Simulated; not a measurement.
# Run report: CH5OSe, molecular dynamics (part 1 of 3)

The run: molecular dynamics of CH5OSe, multiplicity 2. Method and program: UKS PBE/def2-SVP.

It belongs to a series of runs on one base structure; here: dynamics from the highest image of the converged band. Figures and captions count atoms from 1; the log counts them from 0 in places.

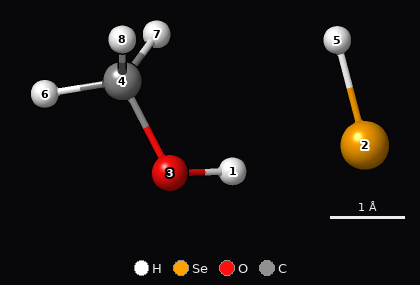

*The input geometry (ball-and-stick view, seen at a tilt; atoms are numbered from 1 in the order of the input).*

Input file:
```yaml
crystal:
  periodic: [false, false, false]
  atoms:
    - { symbol: H, position_ang: [-0.003309, -0.612324, -1.128002] }
    - { symbol: Se, position_ang: [2.266697, -1.031334, -0.669969] }
    - { symbol: O, position_ang: [-0.572962, -0.852882, -0.362245] }
    - { symbol: C, position_ang: [-0.912774, 0.329657, 0.347673] }
    - { symbol: H, position_ang: [2.290278, 0.212668, 0.145509] }
    - { symbol: H, position_ang: [-2.006876, 0.327912, 0.544108] }
    - { symbol: H, position_ang: [-0.66302, 1.257298, -0.210694] }
    - { symbol: H, position_ang: [-0.398034, 0.369105, 1.333718] }
magnetization:
  spin_polarized: true
  initial_magnetization: 1
basis:
  gaussian: { orbitals: def2-SVP }
hamiltonian:
  xc: pbe
md:
  timestep: 0.5
  n_steps: 200
  ensemble: nve
  temperature: 100.0
  initial_velocities: maxwell_boltzmann
  seed: 11019
```

Launch command:
```bash
dft run input.yaml --threads 2 --pin off --max-ram 3072MiB --backend cpu --events-out ev --progress --plain --runs-dir out
```

Log:
```
Engine: dft, x86_64-unknown-linux-gnu
Functional definition: PBE
  parameter kappa = 0.804
  parameter beta = 0.06672455060314922
  exchange = pbe_x(kappa = kappa, mu = beta*pi^2/3)
  correlation = pbe_c(beta = beta)
937 factors; their error is unknown
mean field evaluation 1: about -68484.2243 eV, gradient 3.6e1 eV
mean field evaluation 2: about -68432.2103 eV, gradient 9.6e1 eV
mean field evaluation 4: about -68489.6557 eV, gradient 5.9e0 eV
mean field evaluation 8: about -68489.8610 eV, gradient 1.0e-1 eV
mean field evaluation 16: about -68489.7442 eV, gradient 4.5e-4 eV
mean field evaluation 32: about -68487.6964 eV, gradient 5.4e0 eV
mean field -68489.74420294 eV, -2516.9516754422 hartree, gradient 4.5e-6 eV, S^2 0.751690; 4 other end points of the search recorded, 0 dependent functions left out
the calculation of the forces begins
reference -68489.74423073 eV, -2516.9516764632 hartree; 27, 26 occupied and 58, 59 virtual orbitals, 937 factors
md step     0: t =     0.00 fs  T =   100.0 K  F+E_penalty+E_count = -68489.74420294 eV  E_kin = 0.077556 eV  conserved = -68489.66664694 eV  (82 SCF iters)
these checks for a lower state are left out or cut short: starts, cluster_reference, orbital_swaps, neighbouring_geometries, increment
937 factors; their error is unknown
mean field -68489.74202289 eV, -2516.9515953266 hartree, gradient 1.3e-5 eV, S^2 0.751687; 0 other end points of the search recorded, 0 dependent functions left out
the calculation of the forces begins
reference -68489.74205061 eV, -2516.9515963453 hartree; 27, 26 occupied and 58, 59 virtual orbitals, 937 factors
md step     1: t =     0.50 fs  T =    97.2 K  F+E_penalty+E_count = -68489.74202289 eV  E_kin = 0.075420 eV  conserved = -68489.66660261 eV  (35 SCF iters)
[... from here on the SCF iterations and repeated set-up lines of each step are left out, up to the last step ...]
md step     2: t =     1.00 fs  T =    89.7 K  F+E_penalty+E_count = -68489.73606993 eV  E_kin = 0.069569 eV  conserved = -68489.66650133 eV  (35 SCF iters)
md step     3: t =     1.50 fs  T =    79.3 K  F+E_penalty+E_count = -68489.72790971 eV  E_kin = 0.061532 eV  conserved = -68489.66637745 eV  (37 SCF iters)
md step     4: t =     2.00 fs  T =    68.6 K  F+E_penalty+E_count = -68489.71947498 eV  E_kin = 0.053205 eV  conserved = -68489.66626984 eV  (36 SCF iters)
md step     5: t =     2.50 fs  T =    59.6 K  F+E_penalty+E_count = -68489.71245610 eV  E_kin = 0.046248 eV  conserved = -68489.66620813 eV  (31 SCF iters)
md step     6: t =     3.00 fs  T =    53.7 K  F+E_penalty+E_count = -68489.70783302 eV  E_kin = 0.041630 eV  conserved = -68489.66620335 eV  (31 SCF iters)
md step     7: t =     3.50 fs  T =    50.9 K  F+E_penalty+E_count = -68489.70569562 eV  E_kin = 0.039449 eV  conserved = -68489.66624683 eV  (30 SCF iters)
md step     8: t =     4.00 fs  T =    50.4 K  F+E_penalty+E_count = -68489.70537172 eV  E_kin = 0.039055 eV  conserved = -68489.66631717 eV  (30 SCF iters)
md step     9: t =     4.50 fs  T =    50.8 K  F+E_penalty+E_count = -68489.70575991 eV  E_kin = 0.039370 eV  conserved = -68489.66638985 eV  (37 SCF iters)
md step    10: t =     5.00 fs  T =    50.6 K  F+E_penalty+E_count = -68489.70572043 eV  E_kin = 0.039277 eV  conserved = -68489.66644392 eV  (36 SCF iters)
md step    11: t =     5.50 fs  T =    48.9 K  F+E_penalty+E_count = -68489.70441536 eV  E_kin = 0.037951 eV  conserved = -68489.66646450 eV  (37 SCF iters)
md step    12: t =     6.00 fs  T =    45.3 K  F+E_penalty+E_count = -68489.70154969 eV  E_kin = 0.035106 eV  conserved = -68489.66644373 eV  (37 SCF iters)
md step    13: t =     6.50 fs  T =    40.1 K  F+E_penalty+E_count = -68489.69749064 eV  E_kin = 0.031107 eV  conserved = -68489.66638319 eV  (37 SCF iters)
md step    14: t =     7.00 fs  T =    34.7 K  F+E_penalty+E_count = -68489.69322784 eV  E_kin = 0.026930 eV  conserved = -68489.66629745 eV  (31 SCF iters)
md step    15: t =     7.50 fs  T =    30.8 K  F+E_penalty+E_count = -68489.69012865 eV  E_kin = 0.023914 eV  conserved = -68489.66621445 eV  (31 SCF iters)
md step    16: t =     8.00 fs  T =    30.1 K  F+E_penalty+E_count = -68489.68949595 eV  E_kin = 0.023328 eV  conserved = -68489.66616763 eV  (31 SCF iters)
md step    17: t =     8.50 fs  T =    33.4 K  F+E_penalty+E_count = -68489.69205476 eV  E_kin = 0.025874 eV  conserved = -68489.66618065 eV  (31 SCF iters)
md step    18: t =     9.00 fs  T =    40.4 K  F+E_penalty+E_count = -68489.69759860 eV  E_kin = 0.031346 eV  conserved = -68489.66625288 eV  (31 SCF iters)
md step    19: t =     9.50 fs  T =    49.8 K  F+E_penalty+E_count = -68489.70500644 eV  E_kin = 0.038649 eV  conserved = -68489.66635708 eV  (38 SCF iters)
md step    20: t =    10.00 fs  T =    59.6 K  F+E_penalty+E_count = -68489.71265866 eV  E_kin = 0.046206 eV  conserved = -68489.66645310 eV  (38 SCF iters)
md step    21: t =    10.50 fs  T =    67.7 K  F+E_penalty+E_count = -68489.71904572 eV  E_kin = 0.052536 eV  conserved = -68489.66650934 eV  (37 SCF iters)
md step    22: t =    11.00 fs  T =    73.2 K  F+E_penalty+E_count = -68489.72325239 eV  E_kin = 0.056735 eV  conserved = -68489.66651714 eV  (37 SCF iters)
md step    23: t =    11.50 fs  T =    75.6 K  F+E_penalty+E_count = -68489.72510232 eV  E_kin = 0.058613 eV  conserved = -68489.66648952 eV  (37 SCF iters)
md step    24: t =    12.00 fs  T =    75.5 K  F+E_penalty+E_count = -68489.72497641 eV  E_kin = 0.058529 eV  conserved = -68489.66644776 eV  (37 SCF iters)
md step    25: t =    12.50 fs  T =    73.6 K  F+E_penalty+E_count = -68489.72349881 eV  E_kin = 0.057091 eV  conserved = -68489.66640740 eV  (38 SCF iters)
md step    26: t =    13.00 fs  T =    70.8 K  F+E_penalty+E_count = -68489.72129742 eV  E_kin = 0.054924 eV  conserved = -68489.66637324 eV  (37 SCF iters)
md step    27: t =    13.50 fs  T =    67.8 K  F+E_penalty+E_count = -68489.71891862 eV  E_kin = 0.052574 eV  conserved = -68489.66634445 eV  (37 SCF iters)
md step    28: t =    14.00 fs  T =    65.1 K  F+E_penalty+E_count = -68489.71683226 eV  E_kin = 0.050512 eV  conserved = -68489.66631990 eV  (37 SCF iters)
md step    29: t =    14.50 fs  T =    63.3 K  F+E_penalty+E_count = -68489.71542692 eV  E_kin = 0.049122 eV  conserved = -68489.66630518 eV  (37 SCF iters)
md step    30: t =    15.00 fs  T =    62.7 K  F+E_penalty+E_count = -68489.71492920 eV  E_kin = 0.048621 eV  conserved = -68489.66630834 eV  (37 SCF iters)
md step    31: t =    15.50 fs  T =    63.1 K  F+E_penalty+E_count = -68489.71528499 eV  E_kin = 0.048950 eV  conserved = -68489.66633479 eV  (38 SCF iters)
md step    32: t =    16.00 fs  T =    64.1 K  F+E_penalty+E_count = -68489.71608313 eV  E_kin = 0.049701 eV  conserved = -68489.66638192 eV  (38 SCF iters)
md step    33: t =    16.50 fs  T =    64.7 K  F+E_penalty+E_count = -68489.71660281 eV  E_kin = 0.050166 eV  conserved = -68489.66643687 eV  (38 SCF iters)
md step    34: t =    17.00 fs  T =    63.9 K  F+E_penalty+E_count = -68489.71601703 eV  E_kin = 0.049538 eV  conserved = -68489.66647885 eV  (38 SCF iters)
md step    35: t =    17.50 fs  T =    60.9 K  F+E_penalty+E_count = -68489.71371259 eV  E_kin = 0.047226 eV  conserved = -68489.66648698 eV  (38 SCF iters)
md step    36: t =    18.00 fs  T =    55.7 K  F+E_penalty+E_count = -68489.70961021 eV  E_kin = 0.043161 eV  conserved = -68489.66644950 eV  (37 SCF iters)
md step    37: t =    18.50 fs  T =    48.9 K  F+E_penalty+E_count = -68489.70433452 eV  E_kin = 0.037962 eV  conserved = -68489.66637260 eV  (37 SCF iters)
md step    38: t =    19.00 fs  T =    42.3 K  F+E_penalty+E_count = -68489.69910925 eV  E_kin = 0.032828 eV  conserved = -68489.66628132 eV  (37 SCF iters)
md step    39: t =    19.50 fs  T =    37.6 K  F+E_penalty+E_count = -68489.69536800 eV  E_kin = 0.029158 eV  conserved = -68489.66621038 eV  (37 SCF iters)
md step    40: t =    20.00 fs  T =    36.1 K  F+E_penalty+E_count = -68489.69421948 eV  E_kin = 0.028031 eV  conserved = -68489.66618893 eV  (30 SCF iters)
md step    41: t =    20.50 fs  T =    38.4 K  F+E_penalty+E_count = -68489.69599803 eV  E_kin = 0.029771 eV  conserved = -68489.66622728 eV  (29 SCF iters)
md step    42: t =    21.00 fs  T =    43.6 K  F+E_penalty+E_count = -68489.70010113 eV  E_kin = 0.033788 eV  conserved = -68489.66631263 eV  (27 SCF iters)
md step    43: t =    21.50 fs  T =    50.0 K  F+E_penalty+E_count = -68489.70518262 eV  E_kin = 0.038768 eV  conserved = -68489.66641502 eV  (30 SCF iters)
md step    44: t =    22.00 fs  T =    55.6 K  F+E_penalty+E_count = -68489.70961605 eV  E_kin = 0.043117 eV  conserved = -68489.66649934 eV  (31 SCF iters)
md step    45: t =    22.50 fs  T =    58.7 K  F+E_penalty+E_count = -68489.71204434 eV  E_kin = 0.045506 eV  conserved = -68489.66653825 eV  (69 SCF iters)
md step    46: t =    23.00 fs  T =    58.4 K  F+E_penalty+E_count = -68489.71181470 eV  E_kin = 0.045294 eV  conserved = -68489.66652098 eV  (36 SCF iters)
md step    47: t =    23.50 fs  T =    55.1 K  F+E_penalty+E_count = -68489.70915785 eV  E_kin = 0.042702 eV  conserved = -68489.66645539 eV  (36 SCF iters)
md step    48: t =    24.00 fs  T =    49.9 K  F+E_penalty+E_count = -68489.70507448 eV  E_kin = 0.038711 eV  conserved = -68489.66636351 eV  (31 SCF iters)
md step    49: t =    24.50 fs  T =    44.8 K  F+E_penalty+E_count = -68489.70099358 eV  E_kin = 0.034720 eV  conserved = -68489.66627352 eV  (31 SCF iters)
md step    50: t =    25.00 fs  T =    41.4 K  F+E_penalty+E_count = -68489.69832683 eV  E_kin = 0.032115 eV  conserved = -68489.66621161 eV  (31 SCF iters)
md step    51: t =    25.50 fs  T =    41.1 K  F+E_penalty+E_count = -68489.69804993 eV  E_kin = 0.031854 eV  conserved = -68489.66619572 eV  (31 SCF iters)
md step    52: t =    26.00 fs  T =    44.1 K  F+E_penalty+E_count = -68489.70041453 eV  E_kin = 0.034183 eV  conserved = -68489.66623156 eV  (31 SCF iters)
md step    53: t =    26.50 fs  T =    49.7 K  F+E_penalty+E_count = -68489.70485764 eV  E_kin = 0.038547 eV  conserved = -68489.66631083 eV  (31 SCF iters)
md step    54: t =    27.00 fs  T =    56.4 K  F+E_penalty+E_count = -68489.71013880 eV  E_kin = 0.043727 eV  conserved = -68489.66641148 eV  (37 SCF iters)
md step    55: t =    27.50 fs  T =    62.1 K  F+E_penalty+E_count = -68489.71469532 eV  E_kin = 0.048194 eV  conserved = -68489.66650147 eV  (37 SCF iters)
md step    56: t =    28.00 fs  T =    65.2 K  F+E_penalty+E_count = -68489.71714943 eV  E_kin = 0.050602 eV  conserved = -68489.66654720 eV  (35 SCF iters)
md step    57: t =    28.50 fs  T =    64.9 K  F+E_penalty+E_count = -68489.71682922 eV  E_kin = 0.050303 eV  conserved = -68489.66652623 eV  (35 SCF iters)
md step    58: t =    29.00 fs  T =    61.5 K  F+E_penalty+E_count = -68489.71410394 eV  E_kin = 0.047664 eV  conserved = -68489.66644018 eV  (35 SCF iters)
md step    59: t =    29.50 fs  T =    56.8 K  F+E_penalty+E_count = -68489.71034071 eV  E_kin = 0.044021 eV  conserved = -68489.66632000 eV  (37 SCF iters)
md step    60: t =    30.00 fs  T =    53.1 K  F+E_penalty+E_count = -68489.70741451 eV  E_kin = 0.041198 eV  conserved = -68489.66621645 eV  (37 SCF iters)
md step    61: t =    30.50 fs  T =    52.5 K  F+E_penalty+E_count = -68489.70692844 eV  E_kin = 0.040752 eV  conserved = -68489.66617637 eV  (31 SCF iters)
md step    62: t =    31.00 fs  T =    55.8 K  F+E_penalty+E_count = -68489.70950256 eV  E_kin = 0.043286 eV  conserved = -68489.66621693 eV  (31 SCF iters)
md step    63: t =    31.50 fs  T =    62.1 K  F+E_penalty+E_count = -68489.71450526 eV  E_kin = 0.048186 eV  conserved = -68489.66631903 eV  (31 SCF iters)
md step    64: t =    32.00 fs  T =    69.5 K  F+E_penalty+E_count = -68489.72035627 eV  E_kin = 0.053920 eV  conserved = -68489.66643630 eV  (37 SCF iters)
md step    65: t =    32.50 fs  T =    75.7 K  F+E_penalty+E_count = -68489.72522706 eV  E_kin = 0.058705 eV  conserved = -68489.66652223 eV  (37 SCF iters)
md step    66: t =    33.00 fs  T =    78.9 K  F+E_penalty+E_count = -68489.72775668 eV  E_kin = 0.061206 eV  conserved = -68489.66655065 eV  (36 SCF iters)
md step    67: t =    33.50 fs  T =    78.6 K  F+E_penalty+E_count = -68489.72746714 eV  E_kin = 0.060945 eV  conserved = -68489.66652199 eV  (36 SCF iters)
md step    68: t =    34.00 fs  T =    75.2 K  F+E_penalty+E_count = -68489.72477290 eV  E_kin = 0.058317 eV  conserved = -68489.66645624 eV  (37 SCF iters)
md step    69: t =    34.50 fs  T =    70.0 K  F+E_penalty+E_count = -68489.72068179 eV  E_kin = 0.054301 eV  conserved = -68489.66638060 eV  (37 SCF iters)
md step    70: t =    35.00 fs  T =    64.5 K  F+E_penalty+E_count = -68489.71637382 eV  E_kin = 0.050055 eV  conserved = -68489.66631873 eV  (30 SCF iters)
md step    71: t =    35.50 fs  T =    60.0 K  F+E_penalty+E_count = -68489.71282602 eV  E_kin = 0.046541 eV  conserved = -68489.66628486 eV  (29 SCF iters)
md step    72: t =    36.00 fs  T =    57.1 K  F+E_penalty+E_count = -68489.71058259 eV  E_kin = 0.044301 eV  conserved = -68489.66628205 eV  (29 SCF iters)
md step    73: t =    36.50 fs  T =    56.0 K  F+E_penalty+E_count = -68489.70970118 eV  E_kin = 0.043397 eV  conserved = -68489.66630370 eV  (31 SCF iters)
md step    74: t =    37.00 fs  T =    56.1 K  F+E_penalty+E_count = -68489.70985375 eV  E_kin = 0.043516 eV  conserved = -68489.66633726 eV  (36 SCF iters)
md step    75: t =    37.50 fs  T =    56.9 K  F+E_penalty+E_count = -68489.71052301 eV  E_kin = 0.044154 eV  conserved = -68489.66636946 eV  (37 SCF iters)
md step    76: t =    38.00 fs  T =    57.8 K  F+E_penalty+E_count = -68489.71121146 eV  E_kin = 0.044820 eV  conserved = -68489.66639141 eV  (39 SCF iters)
md step    77: t =    38.50 fs  T =    58.3 K  F+E_penalty+E_count = -68489.71158228 eV  E_kin = 0.045181 eV  conserved = -68489.66640127 eV  (38 SCF iters)
md step    78: t =    39.00 fs  T =    58.1 K  F+E_penalty+E_count = -68489.71149294 eV  E_kin = 0.045091 eV  conserved = -68489.66640206 eV  (38 SCF iters)
md step    79: t =    39.50 fs  T =    57.5 K  F+E_penalty+E_count = -68489.71095332 eV  E_kin = 0.044557 eV  conserved = -68489.66639620 eV  (38 SCF iters)
md step    80: t =    40.00 fs  T =    56.4 K  F+E_penalty+E_count = -68489.71008804 eV  E_kin = 0.043706 eV  conserved = -68489.66638204 eV  (37 SCF iters)
md step    81: t =    40.50 fs  T =    55.2 K  F+E_penalty+E_count = -68489.70915375 eV  E_kin = 0.042797 eV  conserved = -68489.66635647 eV  (37 SCF iters)
md step    82: t =    41.00 fs  T =    54.5 K  F+E_penalty+E_count = -68489.70857327 eV  E_kin = 0.042251 eV  conserved = -68489.66632195 eV  (36 SCF iters)
md step    83: t =    41.50 fs  T =    54.9 K  F+E_penalty+E_count = -68489.70889044 eV  E_kin = 0.042601 eV  conserved = -68489.66628963 eV  (36 SCF iters)
md step    84: t =    42.00 fs  T =    57.2 K  F+E_penalty+E_count = -68489.71060219 eV  E_kin = 0.044328 eV  conserved = -68489.66627409 eV  (36 SCF iters)
md step    85: t =    42.50 fs  T =    61.5 K  F+E_penalty+E_count = -68489.71394251 eV  E_kin = 0.047659 eV  conserved = -68489.66628386 eV  (69 SCF iters)
md step    86: t =    43.00 fs  T =    67.6 K  F+E_penalty+E_count = -68489.71875420 eV  E_kin = 0.052438 eV  conserved = -68489.66631617 eV  (35 SCF iters)
md step    87: t =    43.50 fs  T =    75.0 K  F+E_penalty+E_count = -68489.72452421 eV  E_kin = 0.058164 eV  conserved = -68489.66636043 eV  (35 SCF iters)
md step    88: t =    44.00 fs  T =    82.7 K  F+E_penalty+E_count = -68489.73053965 eV  E_kin = 0.064134 eV  conserved = -68489.66640591 eV  (35 SCF iters)
md step    89: t =    44.50 fs  T =    89.8 K  F+E_penalty+E_count = -68489.73605947 eV  E_kin = 0.069615 eV  conserved = -68489.66644429 eV  (35 SCF iters)
md step    90: t =    45.00 fs  T =    95.4 K  F+E_penalty+E_count = -68489.74044094 eV  E_kin = 0.073969 eV  conserved = -68489.66647175 eV  (35 SCF iters)
md step    91: t =    45.50 fs  T =    98.9 K  F+E_penalty+E_count = -68489.74321833 eV  E_kin = 0.076734 eV  conserved = -68489.66648418 eV  (35 SCF iters)
md step    92: t =    46.00 fs  T =   100.2 K  F+E_penalty+E_count = -68489.74418196 eV  E_kin = 0.077707 eV  conserved = -68489.66647544 eV  (35 SCF iters)
md step    93: t =    46.50 fs  T =    99.3 K  F+E_penalty+E_count = -68489.74347120 eV  E_kin = 0.077029 eV  conserved = -68489.66644176 eV  (35 SCF iters)
md step    94: t =    47.00 fs  T =    97.0 K  F+E_penalty+E_count = -68489.74162803 eV  E_kin = 0.075241 eV  conserved = -68489.66638667 eV  (35 SCF iters)
md step    95: t =    47.50 fs  T =    94.4 K  F+E_penalty+E_count = -68489.73952624 eV  E_kin = 0.073200 eV  conserved = -68489.66632585 eV  (35 SCF iters)
md step    96: t =    48.00 fs  T =    92.6 K  F+E_penalty+E_count = -68489.73811857 eV  E_kin = 0.071835 eV  conserved = -68489.66628372 eV  (35 SCF iters)
md step    97: t =    48.50 fs  T =    92.5 K  F+E_penalty+E_count = -68489.73805665 eV  E_kin = 0.071774 eV  conserved = -68489.66628247 eV  (35 SCF iters)
md step    98: t =    49.00 fs  T =    94.2 K  F+E_penalty+E_count = -68489.73935543 eV  E_kin = 0.073027 eV  conserved = -68489.66632822 eV  (35 SCF iters)
md step    99: t =    49.50 fs  T =    96.6 K  F+E_penalty+E_count = -68489.74130698 eV  E_kin = 0.074903 eV  conserved = -68489.66640442 eV  (35 SCF iters)
md step   100: t =    50.00 fs  T =    98.3 K  F+E_penalty+E_count = -68489.74273979 eV  E_kin = 0.076262 eV  conserved = -68489.66647782 eV  (35 SCF iters)
md step   101: t =    50.50 fs  T =    98.0 K  F+E_penalty+E_count = -68489.74253109 eV  E_kin = 0.076017 eV  conserved = -68489.66651405 eV  (35 SCF iters)
md step   102: t =    51.00 fs  T =    95.0 K  F+E_penalty+E_count = -68489.74013523 eV  E_kin = 0.073641 eV  conserved = -68489.66649374 eV  (35 SCF iters)
md step   103: t =    51.50 fs  T =    89.6 K  F+E_penalty+E_count = -68489.73588026 eV  E_kin = 0.069459 eV  conserved = -68489.66642153 eV  (35 SCF iters)
md step   104: t =    52.00 fs  T =    83.3 K  F+E_penalty+E_count = -68489.73089444 eV  E_kin = 0.064570 eV  conserved = -68489.66632427 eV  (35 SCF iters)
md step   105: t =    52.50 fs  T =    77.9 K  F+E_penalty+E_count = -68489.72669077 eV  E_kin = 0.060451 eV  conserved = -68489.66623957 eV  (35 SCF iters)
md step   106: t =    53.00 fs  T =    75.3 K  F+E_penalty+E_count = -68489.72458644 eV  E_kin = 0.058387 eV  conserved = -68489.66619945 eV  (35 SCF iters)
md step   107: t =    53.50 fs  T =    76.1 K  F+E_penalty+E_count = -68489.72520781 eV  E_kin = 0.058991 eV  conserved = -68489.66621669 eV  (35 SCF iters)
```

Timing: the PBE/def2-SVP dynamics run behind this (8 atoms in its input) took 3.3 min on 2 threads of Intel Xeon 6975P-C (Granite Rapids), with a peak memory of 0.19 GiB. The host was shared, and the program was a development build.
